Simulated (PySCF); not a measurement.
## C$_{5}$H$_{6}$BrFSi: excited-state calculation

- system: C$_{5}$H$_{6}$BrFSi
- method: TDDFT PBE0/def2-SVPD, vertical, gas phase, core orbitals frozen in the response (PySCF 2.14.0)

The geometry comes from this level: GFN2-xTB.

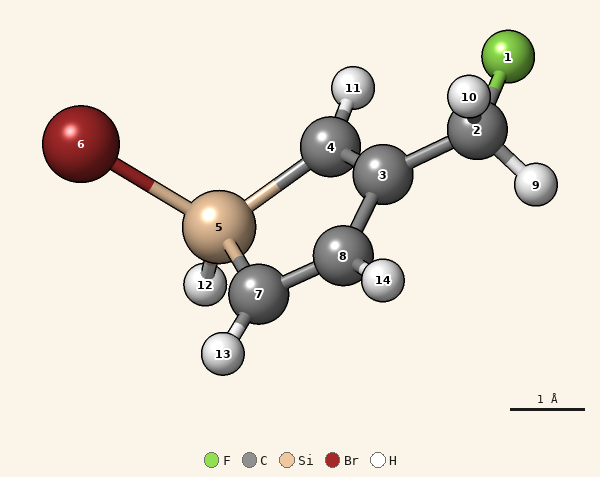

*The structure as given in the input (ball-and-stick view, seen at a tilt; atoms are numbered from 1 in the order of the input).*

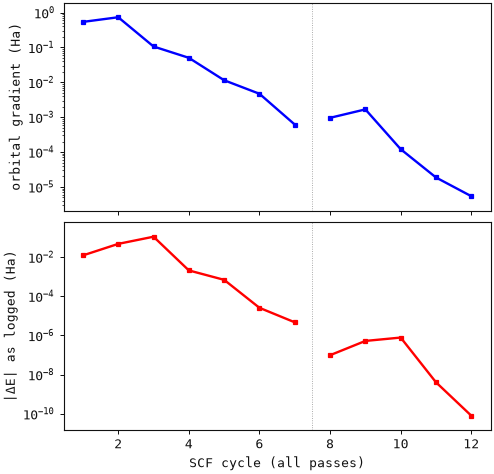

*Convergence of the self-consistent field: orbital gradient and size of the energy change against the SCF cycle. The dotted line marks the change from a coarse to the final integration grid.*

The first 7 cycles use a coarse grid, the final grid takes over at cycle 8, and the field converges after 12 cycles in all.

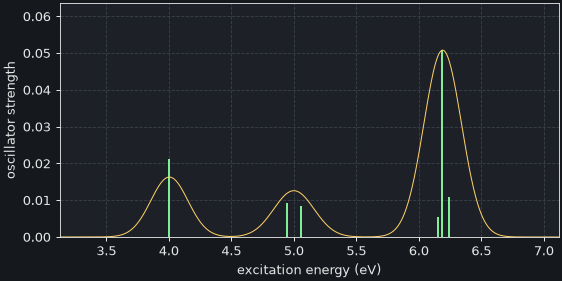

*Computed excitations as sticks (degenerate states added up, dark ones marked on the axis), with a Gaussian envelope of 0.35 eV full width at half maximum, scaled to the tallest.*

Of the 6 states the lowest lies at 4.00 eV (f = 0.021); the strongest line is at 6.18 eV, or 200 nm (f = 0.051).

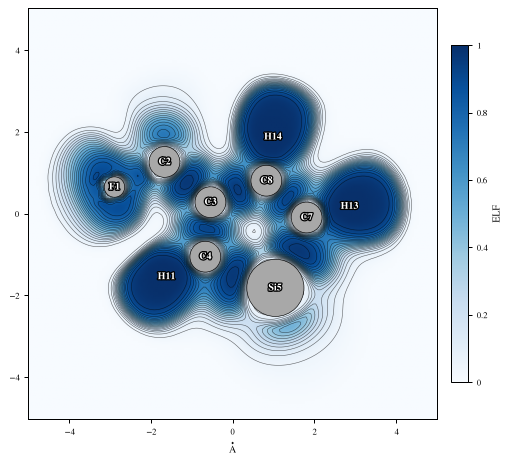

*Electron localisation function on the plane of atoms C7, C8 and H14. Grey discs, where drawn, cover atomic cores.*

The section cuts through F, C, Si and H sites. C–C (1.34 Å): the ELF peaks at about 0.95 between the atoms (a double or triple bond). C–H (1.08 Å): the ELF climbs to about 1 towards the hydrogen, as it does in any bond to H; a covalent bond by its length.

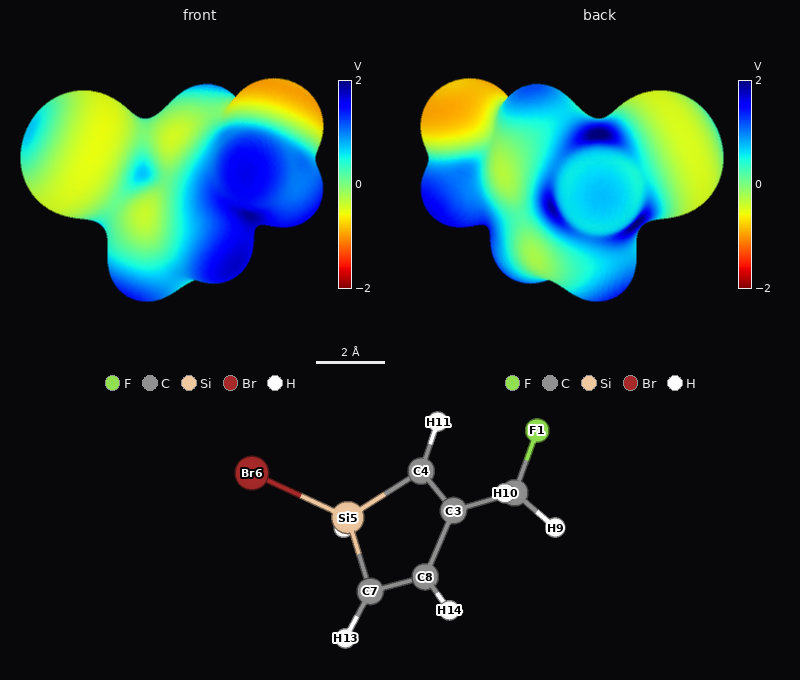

*The molecular electrostatic potential painted on the density surface at 0.004 e/bohr³, seen at a tilt and from behind; red is negative and blue positive. The bare structure is drawn below in the same view.*

Its dipole moment is 2.63 D.

The input and output of the run follow.

### Input file
```
{"job": {"kind": "uv", "xc": "PBE0", "basis": "def2-SVPD", "nstates": 6, "ntriplets": 2}, "charge": 0, "multiplicity": 1}
F      2.860639     0.765014     0.216214
C      2.091590    -0.368576     0.223889
C      0.641166    -0.066602     0.023114
C      0.104745     1.154213    -0.103700
Si    -1.748998     0.972828    -0.334276
Br    -2.899148     1.806627     1.376401
C     -1.580475    -0.898808    -0.202544
C     -0.290299    -1.196443    -0.030748
H      2.468627    -1.016570    -0.578344
H      2.255021    -0.860256     1.191927
H      0.699103     2.050206    -0.077551
H     -2.346255     1.507134    -1.545988
H     -2.350643    -1.648241    -0.253624
H      0.094250    -2.200998     0.073065
```

The first line tells a small driver script what to run in PySCF; the rest is the geometry in Å.

Command:
```bash
OMP_NUM_THREADS=1 python <driver script> task.json out
```

### Output
```
coarse grid: 59776 points
cycle   1  E = -3156.2339395367  dE =  1.220e-02  |g| = 5.416e-01  |ddm| = 7.486e+00
cycle   2  E = -3156.1865965874  dE =  4.734e-02  |g| = 7.369e-01  |ddm| = 2.098e+00
cycle   3  E = -3156.2965134992  dE = -1.099e-01  |g| = 1.067e-01  |ddm| = 1.216e+00
cycle   4  E = -3156.2986020232  dE = -2.089e-03  |g| = 5.051e-02  |ddm| = 3.566e-01
cycle   5  E = -3156.2992911046  dE = -6.891e-04  |g| = 1.148e-02  |ddm| = 1.545e-01
cycle   6  E = -3156.2993167727  dE = -2.567e-05  |g| = 4.701e-03  |ddm| = 2.444e-02
cycle   7  E = -3156.2993214443  dE = -4.672e-06  |g| = 6.161e-04  |ddm| = 8.900e-03
final grid: 124880 points
cycle   8  E = -3156.2993428252  dE =  9.765e-08  |g| = 9.608e-04  |ddm| = 1.137e-02
cycle   9  E = -3156.2993423026  dE =  5.226e-07  |g| = 1.677e-03  |ddm| = 4.801e-03
cycle  10  E = -3156.2993430797  dE = -7.770e-07  |g| = 1.212e-04  |ddm| = 2.921e-03
cycle  11  E = -3156.2993430837  dE = -4.039e-09  |g| = 1.869e-05  |ddm| = 3.466e-04
cycle  12  E = -3156.2993430838  dE = -7.958e-11  |g| = 5.427e-06  |ddm| = 4.841e-05
converged SCF energy = -3156.2993430838

Static polarisability (au): isotropic 102.980, principal 81.069 94.693 133.178

Singlet excitations
state   eV       nm        f      main configurations
  1   4.0041    309.6   0.02128   H->L 0.98
  2   4.9454    250.7   0.00918   H-2->L 0.90
  3   5.0601    245.0   0.00853   H-1->L 0.93
  4   6.1495    201.6   0.00535   H-4->L 0.76, H-5->L 0.15
  5   6.1848    200.5   0.05081   H-3->L 0.55, H->L+1 0.11, H-4->L 0.09
  6   6.2399    198.7   0.01101   H-5->L 0.72, H-4->L 0.10

Triplet excitations (Tamm-Dancoff, eV): 2.5073 4.5685
```

### Summary

- outcome: converged
- total energy: −3156.299343 hartree
- HOMO: −7.09 eV
- LUMO: −2.11 eV
- dipole moment: 2.63 D
- mean polarisability: 102.98 a.u.
- lowest singlet excitation: 4.00 eV
- hardware: 1 CPU thread, shared host
- wall time: 57 s
- peak memory: 1.1 GiB

### Notes

Spin–orbit coupling is left out, which matters for the heavy atoms.

Hardware used: one thread of AMD EPYC 7B13. The machine was shared with other jobs.
